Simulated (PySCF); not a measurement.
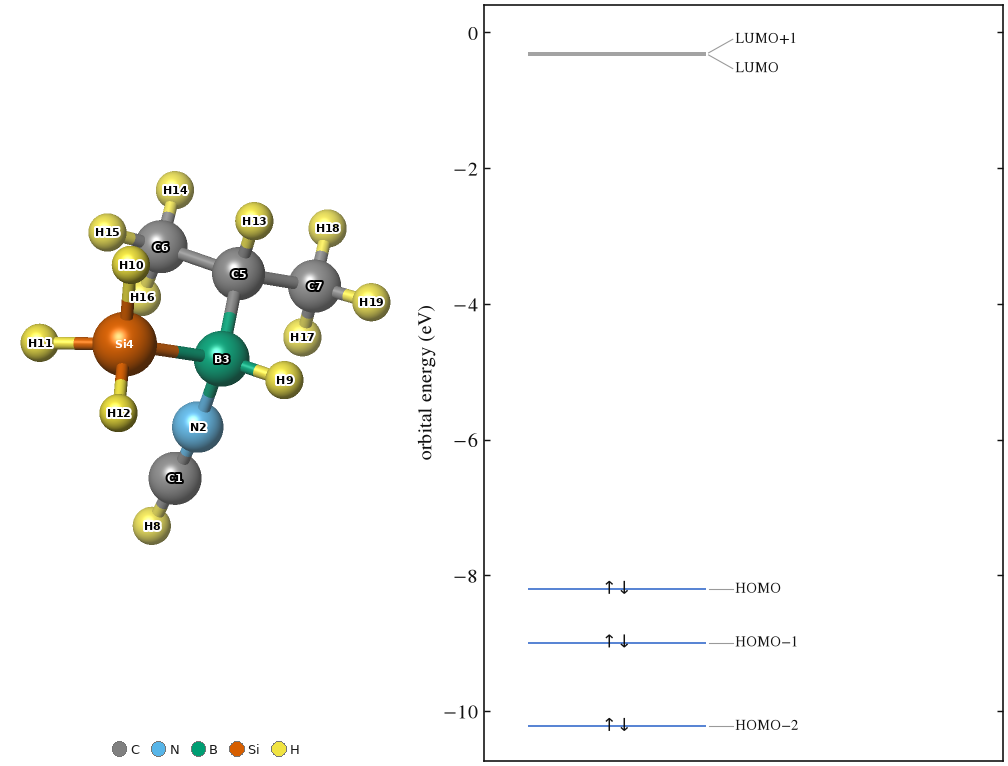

C₄H₁₂BNSi, SMILES C#[N+][B@H-]([SiH3])C(C)C. Kohn-Sham orbital energies near the frontier, CAM-B3LYP/def2-SVPD with PySCF 2.14.0, at a GFN2-xTB geometry (no frequency check), isolated molecule; empty levels in grey, levels within 0.03 eV side by side.

Q: Where do the frontier orbitals lie?

A: HOMO at −8.20 eV, LUMO at −0.33 eV, 7.87 eV apart.

Q: On which atoms do HOMO and LUMO mostly sit?

A: HOMO: B3 25 %, Si4 23 %, N2 10 %. LUMO: C1 40 %, N2 31 %, H8 14 % (Löwdin shares).

Q: List the levels with the atoms that carry most of them (a dash for levels above zero or within 0.03 eV of another, where shares mean little).

A:
| orbital | energy (eV) | Löwdin shares |
| --- | --- | --- |
| LUMO+1 | −0.30 | C1 38 %, N2 31 %, H8 13 % |
| LUMO | −0.33 | C1 40 %, N2 31 %, H8 14 % |
| HOMO | −8.20 | B3 25 %, Si4 23 %, N2 10 % |
| HOMO−1 | −8.99 | B3 23 %, C5 22 %, H9 11 % |
| HOMO−2 | −10.23 | Si4 29 %, H11 18 %, H12 12 % |

Note: the tight-binding geometry is rougher than a DFT one and adds to the error; one conformer of a flexible molecule; empty levels above zero depend strongly on the basis.

Cost: the TDDFT CAM-B3LYP/def2-SVPD run behind this (19 atoms in its input) took 50 s on one thread of Arm Neoverse V2, with a peak memory of 1.1 GiB. The host was shared with other jobs.
